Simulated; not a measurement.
## Molecular dynamics, with input and output: C2H3Al2Cl (part 1 of 3)

System: C2H3Al2Cl.
Method: RKS PBE0-D4/def2-SVP.

It belongs to a series of runs on one base structure; here: dynamics from the highest image of the converged band.

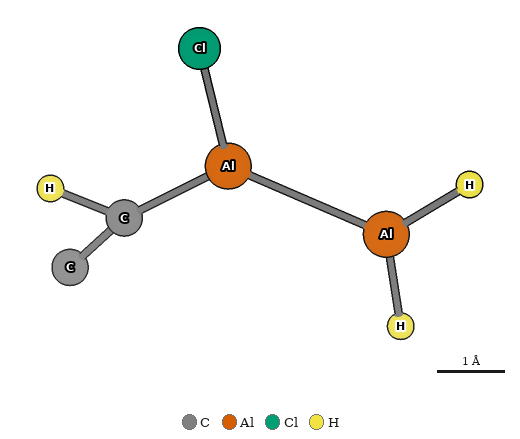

**Figure 1.** The input geometry (ball-and-stick view, seen at a tilt). Sticks mark near contacts. Bond lengths as drawn: Al–Al 2.58 Å, Al–C 1.93 Å, Al–Cl 2.11 Å, Al–H 1.59 Å, C–C 1.28 Å and C–H 1.19 Å.

The input
```yaml
crystal:
  periodic: [false, false, false]
  atoms:
    - { symbol: C, position_ang: [0.177368, 1.080864, 2.746046] }
    - { symbol: C, position_ang: [0.193242, 1.0637, 1.467593] }
    - { symbol: Al, position_ang: [0.13104, 0.551886, -0.395927] }
    - { symbol: Al, position_ang: [-0.329175, -1.86329, -1.18275] }
    - { symbol: Cl, position_ang: [0.47709, 2.163619, -1.717465] }
    - { symbol: H, position_ang: [0.389404, 2.164646, 1.875186] }
    - { symbol: H, position_ang: [-0.450544, -2.18901, -2.735479] }
    - { symbol: H, position_ang: [-0.496224, -3.029515, -0.113105] }
basis:
  gaussian: { orbitals: def2-SVP }
hamiltonian:
  xc: pbe0
  dispersion: d4
md:
  timestep: 0.5
  n_steps: 200
  ensemble: nve
  temperature: 300.0
  initial_velocities: maxwell_boltzmann
  seed: 3699
```

Machine: 2 threads of Intel Xeon @ 2.80GHz (Skylake/Cascade Lake), 24 GiB of memory available, shared host.

Launch command:
```bash
dft run input.yaml --threads 2 --pin off --max-ram 3072MiB --backend cpu --events-out ev --progress --plain --runs-dir out
```

What the program printed
```
Engine: dft, x86_64-unknown-linux-gnu
Functional definition: PBE0
  parameter a = 0.25
  parameter kappa = 0.804
  parameter beta = 0.06672455060314922
  exchange = (1 - a)*pbe_x(kappa = kappa, mu = beta*pi^2/3) + a*exact_x
  correlation = pbe_c(beta = beta)
1015 factors; integrals over basis functions are off by at most 4.0e-4 eV
mean field evaluation 1: about -27810.5416 eV, gradient 3.6e1 eV
mean field evaluation 2: about -27808.4402 eV, gradient 4.3e1 eV
mean field evaluation 4: about -27814.3667 eV, gradient 3.9e0 eV
mean field evaluation 8: about -27814.4274 eV, gradient 4.9e-2 eV
mean field -27814.42738826 eV, -1022.1613532224 hartree, gradient 8.7e-5 eV, S^2 0.000000; 0 other end points of the search recorded, 0 dependent functions left out
the calculation of the forces begins
reference -27814.42741924 eV, -1022.1613543612 hartree; 29, 29 occupied and 68, 68 virtual orbitals, 1015 factors
md step     0: t =     0.00 fs  T =   300.0 K  F+E_penalty+E_count = -27814.58803529 eV  E_kin = 0.232668 eV  conserved = -27814.35536729 eV  (25 SCF iters)
these checks for a lower state are left out or cut short: starts, cluster_reference, orbital_swaps, neighbouring_geometries, increment
1015 factors; integrals over basis functions are off by at most 4.1e-4 eV
mean field evaluation 16: about -27814.4017 eV, gradient 5.9e-1 eV
mean field -27814.42553003 eV, -1022.1612849338 hartree, gradient 1.4e-5 eV, S^2 0.000000; 0 other end points of the search recorded, 0 dependent functions left out
the calculation of the forces begins
reference -27814.42556101 eV, -1022.1612860722 hartree; 29, 29 occupied and 68, 68 virtual orbitals, 1015 factors
md step     1: t =     0.50 fs  T =   298.5 K  F+E_penalty+E_count = -27814.58690308 eV  E_kin = 0.231542 eV  conserved = -27814.35536098 eV  (25 SCF iters)
[... from here on the SCF iterations and repeated set-up lines of each step are left out, up to the last step ...]
md step     2: t =     1.00 fs  T =   294.4 K  F+E_penalty+E_count = -27814.58364747 eV  E_kin = 0.228305 eV  conserved = -27814.35534247 eV  (25 SCF iters)
md step     3: t =     1.50 fs  T =   287.9 K  F+E_penalty+E_count = -27814.57857163 eV  E_kin = 0.223260 eV  conserved = -27814.35531174 eV  (25 SCF iters)
md step     4: t =     2.00 fs  T =   279.7 K  F+E_penalty+E_count = -27814.57216122 eV  E_kin = 0.216889 eV  conserved = -27814.35527268 eV  (25 SCF iters)
md step     5: t =     2.50 fs  T =   270.5 K  F+E_penalty+E_count = -27814.56502424 eV  E_kin = 0.209793 eV  conserved = -27814.35523154 eV  (25 SCF iters)
md step     6: t =     3.00 fs  T =   261.2 K  F+E_penalty+E_count = -27814.55779860 eV  E_kin = 0.202604 eV  conserved = -27814.35519487 eV  (25 SCF iters)
md step     7: t =     3.50 fs  T =   252.6 K  F+E_penalty+E_count = -27814.55105493 eV  E_kin = 0.195888 eV  conserved = -27814.35516717 eV  (25 SCF iters)
md step     8: t =     4.00 fs  T =   245.1 K  F+E_penalty+E_count = -27814.54522089 eV  E_kin = 0.190069 eV  conserved = -27814.35515190 eV  (25 SCF iters)
md step     9: t =     4.50 fs  T =   239.0 K  F+E_penalty+E_count = -27814.54053092 eV  E_kin = 0.185381 eV  conserved = -27814.35515008 eV  (25 SCF iters)
md step    10: t =     5.00 fs  T =   234.5 K  F+E_penalty+E_count = -27814.53700882 eV  E_kin = 0.181848 eV  conserved = -27814.35516049 eV  (25 SCF iters)
md step    11: t =     5.50 fs  T =   231.2 K  F+E_penalty+E_count = -27814.53448181 eV  E_kin = 0.179301 eV  conserved = -27814.35518086 eV  (25 SCF iters)
md step    12: t =     6.00 fs  T =   228.8 K  F+E_penalty+E_count = -27814.53261945 eV  E_kin = 0.177412 eV  conserved = -27814.35520764 eV  (25 SCF iters)
md step    13: t =     6.50 fs  T =   226.6 K  F+E_penalty+E_count = -27814.53099178 eV  E_kin = 0.175755 eV  conserved = -27814.35523671 eV  (25 SCF iters)
md step    14: t =     7.00 fs  T =   224.2 K  F+E_penalty+E_count = -27814.52913529 eV  E_kin = 0.173872 eV  conserved = -27814.35526376 eV  (25 SCF iters)
md step    15: t =     7.50 fs  T =   220.9 K  F+E_penalty+E_count = -27814.52661796 eV  E_kin = 0.171332 eV  conserved = -27814.35528556 eV  (25 SCF iters)
md step    16: t =     8.00 fs  T =   216.4 K  F+E_penalty+E_count = -27814.52309234 eV  E_kin = 0.167793 eV  conserved = -27814.35529931 eV  (25 SCF iters)
md step    17: t =     8.50 fs  T =   210.2 K  F+E_penalty+E_count = -27814.51833642 eV  E_kin = 0.163032 eV  conserved = -27814.35530404 eV  (25 SCF iters)
md step    18: t =     9.00 fs  T =   202.4 K  F+E_penalty+E_count = -27814.51227540 eV  E_kin = 0.156976 eV  conserved = -27814.35529908 eV  (25 SCF iters)
md step    19: t =     9.50 fs  T =   193.0 K  F+E_penalty+E_count = -27814.50499070 eV  E_kin = 0.149706 eV  conserved = -27814.35528477 eV  (27 SCF iters)
md step    20: t =    10.00 fs  T =   182.4 K  F+E_penalty+E_count = -27814.49671390 eV  E_kin = 0.141452 eV  conserved = -27814.35526227 eV  (24 SCF iters)
md step    21: t =    10.50 fs  T =   170.9 K  F+E_penalty+E_count = -27814.48780751 eV  E_kin = 0.132574 eV  conserved = -27814.35523351 eV  (25 SCF iters)
md step    22: t =    11.00 fs  T =   159.3 K  F+E_penalty+E_count = -27814.47873268 eV  E_kin = 0.123531 eV  conserved = -27814.35520145 eV  (25 SCF iters)
md step    23: t =    11.50 fs  T =   148.1 K  F+E_penalty+E_count = -27814.47000298 eV  E_kin = 0.114833 eV  conserved = -27814.35517005 eV  (25 SCF iters)
md step    24: t =    12.00 fs  T =   137.9 K  F+E_penalty+E_count = -27814.46212524 eV  E_kin = 0.106983 eV  conserved = -27814.35514256 eV  (24 SCF iters)
md step    25: t =    12.50 fs  T =   129.5 K  F+E_penalty+E_count = -27814.45553743 eV  E_kin = 0.100414 eV  conserved = -27814.35512309 eV  (24 SCF iters)
md step    26: t =    13.00 fs  T =   123.0 K  F+E_penalty+E_count = -27814.45054601 eV  E_kin = 0.095431 eV  conserved = -27814.35511519 eV  (24 SCF iters)
md step    27: t =    13.50 fs  T =   118.8 K  F+E_penalty+E_count = -27814.44727637 eV  E_kin = 0.092156 eV  conserved = -27814.35512026 eV  (24 SCF iters)
md step    28: t =    14.00 fs  T =   116.7 K  F+E_penalty+E_count = -27814.44564847 eV  E_kin = 0.090510 eV  conserved = -27814.35513801 eV  (24 SCF iters)
md step    29: t =    14.50 fs  T =   116.3 K  F+E_penalty+E_count = -27814.44538142 eV  E_kin = 0.090215 eV  conserved = -27814.35516616 eV  (24 SCF iters)
md step    30: t =    15.00 fs  T =   117.1 K  F+E_penalty+E_count = -27814.44602903 eV  E_kin = 0.090828 eV  conserved = -27814.35520058 eV  (24 SCF iters)
md step    31: t =    15.50 fs  T =   118.4 K  F+E_penalty+E_count = -27814.44704242 eV  E_kin = 0.091806 eV  conserved = -27814.35523675 eV  (25 SCF iters)
md step    32: t =    16.00 fs  T =   119.4 K  F+E_penalty+E_count = -27814.44784684 eV  E_kin = 0.092578 eV  conserved = -27814.35526929 eV  (25 SCF iters)
md step    33: t =    16.50 fs  T =   119.4 K  F+E_penalty+E_count = -27814.44792476 eV  E_kin = 0.092631 eV  conserved = -27814.35529346 eV  (25 SCF iters)
md step    34: t =    17.00 fs  T =   118.1 K  F+E_penalty+E_count = -27814.44689028 eV  E_kin = 0.091585 eV  conserved = -27814.35530575 eV  (25 SCF iters)
md step    35: t =    17.50 fs  T =   115.1 K  F+E_penalty+E_count = -27814.44454516 eV  E_kin = 0.089241 eV  conserved = -27814.35530434 eV  (25 SCF iters)
md step    36: t =    18.00 fs  T =   110.4 K  F+E_penalty+E_count = -27814.44090859 eV  E_kin = 0.085619 eV  conserved = -27814.35528941 eV  (25 SCF iters)
md step    37: t =    18.50 fs  T =   104.4 K  F+E_penalty+E_count = -27814.43621568 eV  E_kin = 0.080953 eV  conserved = -27814.35526273 eV  (25 SCF iters)
md step    38: t =    19.00 fs  T =    97.6 K  F+E_penalty+E_count = -27814.43088575 eV  E_kin = 0.075657 eV  conserved = -27814.35522833 eV  (25 SCF iters)
md step    39: t =    19.50 fs  T =    90.6 K  F+E_penalty+E_count = -27814.42546105 eV  E_kin = 0.070270 eV  conserved = -27814.35519112 eV  (25 SCF iters)
md step    40: t =    20.00 fs  T =    84.3 K  F+E_penalty+E_count = -27814.42052787 eV  E_kin = 0.065371 eV  conserved = -27814.35515689 eV  (24 SCF iters)
md step    41: t =    20.50 fs  T =    79.3 K  F+E_penalty+E_count = -27814.41662885 eV  E_kin = 0.061498 eV  conserved = -27814.35513048 eV  (27 SCF iters)
md step    42: t =    21.00 fs  T =    76.2 K  F+E_penalty+E_count = -27814.41418412 eV  E_kin = 0.059069 eV  conserved = -27814.35511533 eV  (24 SCF iters)
md step    43: t =    21.50 fs  T =    75.2 K  F+E_penalty+E_count = -27814.41343338 eV  E_kin = 0.058320 eV  conserved = -27814.35511344 eV  (24 SCF iters)
md step    44: t =    22.00 fs  T =    76.4 K  F+E_penalty+E_count = -27814.41440708 eV  E_kin = 0.059283 eV  conserved = -27814.35512447 eV  (24 SCF iters)
md step    45: t =    22.50 fs  T =    79.7 K  F+E_penalty+E_count = -27814.41693133 eV  E_kin = 0.061785 eV  conserved = -27814.35514597 eV  (24 SCF iters)
md step    46: t =    23.00 fs  T =    84.4 K  F+E_penalty+E_count = -27814.42066367 eV  E_kin = 0.065489 eV  conserved = -27814.35517484 eV  (24 SCF iters)
md step    47: t =    23.50 fs  T =    90.2 K  F+E_penalty+E_count = -27814.42514717 eV  E_kin = 0.069940 eV  conserved = -27814.35520684 eV  (25 SCF iters)
md step    48: t =    24.00 fs  T =    96.2 K  F+E_penalty+E_count = -27814.42987609 eV  E_kin = 0.074638 eV  conserved = -27814.35523762 eV  (25 SCF iters)
md step    49: t =    24.50 fs  T =   102.0 K  F+E_penalty+E_count = -27814.43436094 eV  E_kin = 0.079097 eV  conserved = -27814.35526417 eV  (25 SCF iters)
md step    50: t =    25.00 fs  T =   106.9 K  F+E_penalty+E_count = -27814.43818249 eV  E_kin = 0.082899 eV  conserved = -27814.35528360 eV  (25 SCF iters)
md step    51: t =    25.50 fs  T =   110.6 K  F+E_penalty+E_count = -27814.44103506 eV  E_kin = 0.085741 eV  conserved = -27814.35529421 eV  (25 SCF iters)
md step    52: t =    26.00 fs  T =   112.8 K  F+E_penalty+E_count = -27814.44275415 eV  E_kin = 0.087459 eV  conserved = -27814.35529517 eV  (25 SCF iters)
md step    53: t =    26.50 fs  T =   113.5 K  F+E_penalty+E_count = -27814.44333023 eV  E_kin = 0.088044 eV  conserved = -27814.35528642 eV  (25 SCF iters)
md step    54: t =    27.00 fs  T =   113.0 K  F+E_penalty+E_count = -27814.44290907 eV  E_kin = 0.087640 eV  conserved = -27814.35526870 eV  (25 SCF iters)
md step    55: t =    27.50 fs  T =   111.6 K  F+E_penalty+E_count = -27814.44177886 eV  E_kin = 0.086535 eV  conserved = -27814.35524369 eV  (25 SCF iters)
md step    56: t =    28.00 fs  T =   109.8 K  F+E_penalty+E_count = -27814.44034348 eV  E_kin = 0.085130 eV  conserved = -27814.35521381 eV  (25 SCF iters)
md step    57: t =    28.50 fs  T =   108.2 K  F+E_penalty+E_count = -27814.43908253 eV  E_kin = 0.083900 eV  conserved = -27814.35518266 eV  (25 SCF iters)
md step    58: t =    29.00 fs  T =   107.5 K  F+E_penalty+E_count = -27814.43849725 eV  E_kin = 0.083344 eV  conserved = -27814.35515364 eV  (25 SCF iters)
md step    59: t =    29.50 fs  T =   108.2 K  F+E_penalty+E_count = -27814.43905026 eV  E_kin = 0.083919 eV  conserved = -27814.35513100 eV  (25 SCF iters)
md step    60: t =    30.00 fs  T =   110.9 K  F+E_penalty+E_count = -27814.44110121 eV  E_kin = 0.085983 eV  conserved = -27814.35511825 eV  (25 SCF iters)
md step    61: t =    30.50 fs  T =   115.7 K  F+E_penalty+E_count = -27814.44485123 eV  E_kin = 0.089733 eV  conserved = -27814.35511792 eV  (25 SCF iters)
md step    62: t =    31.00 fs  T =   122.7 K  F+E_penalty+E_count = -27814.45030441 eV  E_kin = 0.095174 eV  conserved = -27814.35513079 eV  (25 SCF iters)
md step    63: t =    31.50 fs  T =   131.6 K  F+E_penalty+E_count = -27814.45725580 eV  E_kin = 0.102100 eV  conserved = -27814.35515559 eV  (28 SCF iters)
md step    64: t =    32.00 fs  T =   142.0 K  F+E_penalty+E_count = -27814.46531025 eV  E_kin = 0.110121 eV  conserved = -27814.35518905 eV  (25 SCF iters)
md step    65: t =    32.50 fs  T =   153.1 K  F+E_penalty+E_count = -27814.47393203 eV  E_kin = 0.118705 eV  conserved = -27814.35522703 eV  (25 SCF iters)
md step    66: t =    33.00 fs  T =   164.1 K  F+E_penalty+E_count = -27814.48251609 eV  E_kin = 0.127252 eV  conserved = -27814.35526402 eV  (25 SCF iters)
md step    67: t =    33.50 fs  T =   174.3 K  F+E_penalty+E_count = -27814.49047334 eV  E_kin = 0.135179 eV  conserved = -27814.35529462 eV  (25 SCF iters)
md step    68: t =    34.00 fs  T =   183.1 K  F+E_penalty+E_count = -27814.49731427 eV  E_kin = 0.142000 eV  conserved = -27814.35531462 eV  (24 SCF iters)
md step    69: t =    34.50 fs  T =   190.1 K  F+E_penalty+E_count = -27814.50271721 eV  E_kin = 0.147396 eV  conserved = -27814.35532121 eV  (25 SCF iters)
md step    70: t =    35.00 fs  T =   195.0 K  F+E_penalty+E_count = -27814.50657227 eV  E_kin = 0.151259 eV  conserved = -27814.35531370 eV  (25 SCF iters)
md step    71: t =    35.50 fs  T =   198.2 K  F+E_penalty+E_count = -27814.50899344 eV  E_kin = 0.153700 eV  conserved = -27814.35529351 eV  (25 SCF iters)
md step    72: t =    36.00 fs  T =   199.9 K  F+E_penalty+E_count = -27814.51029791 eV  E_kin = 0.155034 eV  conserved = -27814.35526348 eV  (25 SCF iters)
md step    73: t =    36.50 fs  T =   200.8 K  F+E_penalty+E_count = -27814.51095757 eV  E_kin = 0.155729 eV  conserved = -27814.35522812 eV  (25 SCF iters)
md step    74: t =    37.00 fs  T =   201.6 K  F+E_penalty+E_count = -27814.51152850 eV  E_kin = 0.156336 eV  conserved = -27814.35519284 eV  (25 SCF iters)
md step    75: t =    37.50 fs  T =   203.0 K  F+E_penalty+E_count = -27814.51256906 eV  E_kin = 0.157407 eV  conserved = -27814.35516252 eV  (25 SCF iters)
md step    76: t =    38.00 fs  T =   205.6 K  F+E_penalty+E_count = -27814.51456067 eV  E_kin = 0.159419 eV  conserved = -27814.35514128 eV  (25 SCF iters)
md step    77: t =    38.50 fs  T =   209.8 K  F+E_penalty+E_count = -27814.51784131 eV  E_kin = 0.162710 eV  conserved = -27814.35513163 eV  (25 SCF iters)
md step    78: t =    39.00 fs  T =   215.9 K  F+E_penalty+E_count = -27814.52256325 eV  E_kin = 0.167429 eV  conserved = -27814.35513464 eV  (25 SCF iters)
md step    79: t =    39.50 fs  T =   223.7 K  F+E_penalty+E_count = -27814.52867866 eV  E_kin = 0.173529 eV  conserved = -27814.35514930 eV  (25 SCF iters)
md step    80: t =    40.00 fs  T =   233.1 K  F+E_penalty+E_count = -27814.53595560 eV  E_kin = 0.180783 eV  conserved = -27814.35517279 eV  (25 SCF iters)
md step    81: t =    40.50 fs  T =   243.5 K  F+E_penalty+E_count = -27814.54401920 eV  E_kin = 0.188817 eV  conserved = -27814.35520192 eV  (25 SCF iters)
md step    82: t =    41.00 fs  T =   254.2 K  F+E_penalty+E_count = -27814.55240635 eV  E_kin = 0.197173 eV  conserved = -27814.35523287 eV  (25 SCF iters)
md step    83: t =    41.50 fs  T =   264.8 K  F+E_penalty+E_count = -27814.56062613 eV  E_kin = 0.205364 eV  conserved = -27814.35526212 eV  (25 SCF iters)
md step    84: t =    42.00 fs  T =   274.5 K  F+E_penalty+E_count = -27814.56821519 eV  E_kin = 0.212928 eV  conserved = -27814.35528671 eV  (24 SCF iters)
md step    85: t =    42.50 fs  T =   283.0 K  F+E_penalty+E_count = -27814.57478360 eV  E_kin = 0.219479 eV  conserved = -27814.35530478 eV  (25 SCF iters)
md step    86: t =    43.00 fs  T =   289.8 K  F+E_penalty+E_count = -27814.58004802 eV  E_kin = 0.224733 eV  conserved = -27814.35531460 eV  (27 SCF iters)
md step    87: t =    43.50 fs  T =   294.7 K  F+E_penalty+E_count = -27814.58385676 eV  E_kin = 0.228542 eV  conserved = -27814.35531521 eV  (25 SCF iters)
md step    88: t =    44.00 fs  T =   297.7 K  F+E_penalty+E_count = -27814.58620576 eV  E_kin = 0.230899 eV  conserved = -27814.35530645 eV  (25 SCF iters)
md step    89: t =    44.50 fs  T =   299.1 K  F+E_penalty+E_count = -27814.58724472 eV  E_kin = 0.231957 eV  conserved = -27814.35528801 eV  (25 SCF iters)
md step    90: t =    45.00 fs  T =   299.2 K  F+E_penalty+E_count = -27814.58727400 eV  E_kin = 0.232012 eV  conserved = -27814.35526156 eV  (25 SCF iters)
md step    91: t =    45.50 fs  T =   298.5 K  F+E_penalty+E_count = -27814.58672125 eV  E_kin = 0.231492 eV  conserved = -27814.35522965 eV  (25 SCF iters)
md step    92: t =    46.00 fs  T =   297.7 K  F+E_penalty+E_count = -27814.58609921 eV  E_kin = 0.230903 eV  conserved = -27814.35519627 eV  (26 SCF iters)
md step    93: t =    46.50 fs  T =   297.6 K  F+E_penalty+E_count = -27814.58594322 eV  E_kin = 0.230777 eV  conserved = -27814.35516639 eV  (26 SCF iters)
md step    94: t =    47.00 fs  T =   298.6 K  F+E_penalty+E_count = -27814.58673496 eV  E_kin = 0.231591 eV  conserved = -27814.35514440 eV  (25 SCF iters)
md step    95: t =    47.50 fs  T =   301.3 K  F+E_penalty+E_count = -27814.58882758 eV  E_kin = 0.233693 eV  conserved = -27814.35513449 eV  (25 SCF iters)
md step    96: t =    48.00 fs  T =   305.9 K  F+E_penalty+E_count = -27814.59238286 eV  E_kin = 0.237244 eV  conserved = -27814.35513881 eV  (25 SCF iters)
md step    97: t =    48.50 fs  T =   312.3 K  F+E_penalty+E_count = -27814.59733729 eV  E_kin = 0.242180 eV  conserved = -27814.35515722 eV  (26 SCF iters)
md step    98: t =    49.00 fs  T =   320.0 K  F+E_penalty+E_count = -27814.60340430 eV  E_kin = 0.248217 eV  conserved = -27814.35518725 eV  (26 SCF iters)
md step    99: t =    49.50 fs  T =   328.7 K  F+E_penalty+E_count = -27814.61011338 eV  E_kin = 0.254889 eV  conserved = -27814.35522397 eV  (26 SCF iters)
md step   100: t =    50.00 fs  T =   337.3 K  F+E_penalty+E_count = -27814.61688240 eV  E_kin = 0.261620 eV  conserved = -27814.35526225 eV  (27 SCF iters)
md step   101: t =    50.50 fs  T =   345.3 K  F+E_penalty+E_count = -27814.62310524 eV  E_kin = 0.267809 eV  conserved = -27814.35529611 eV  (26 SCF iters)
md step   102: t =    51.00 fs  T =   351.9 K  F+E_penalty+E_count = -27814.62824468 eV  E_kin = 0.272924 eV  conserved = -27814.35532049 eV  (26 SCF iters)
md step   103: t =    51.50 fs  T =   356.6 K  F+E_penalty+E_count = -27814.63191151 eV  E_kin = 0.276579 eV  conserved = -27814.35533206 eV  (26 SCF iters)
md step   104: t =    52.00 fs  T =   359.2 K  F+E_penalty+E_count = -27814.63391739 eV  E_kin = 0.278588 eV  conserved = -27814.35532973 eV  (26 SCF iters)
md step   105: t =    52.50 fs  T =   359.7 K  F+E_penalty+E_count = -27814.63429370 eV  E_kin = 0.278979 eV  conserved = -27814.35531451 eV  (27 SCF iters)
md step   106: t =    53.00 fs  T =   358.4 K  F+E_penalty+E_count = -27814.63327572 eV  E_kin = 0.277986 eV  conserved = -27814.35528939 eV  (26 SCF iters)
md step   107: t =    53.50 fs  T =   355.9 K  F+E_penalty+E_count = -27814.63125646 eV  E_kin = 0.275998 eV  conserved = -27814.35525849 eV  (29 SCF iters)
md step   108: t =    54.00 fs  T =   352.6 K  F+E_penalty+E_count = -27814.62872145 eV  E_kin = 0.273495 eV  conserved = -27814.35522655 eV  (25 SCF iters)
```

Timing: the PBE0-D4/def2-SVP dynamics run behind this (8 atoms in its input) took 6.2 min of wall time on 2 threads of Intel Xeon at 2.8 GHz (Skylake/Cascade Lake). The machine was shared with other jobs. The program was a development build.
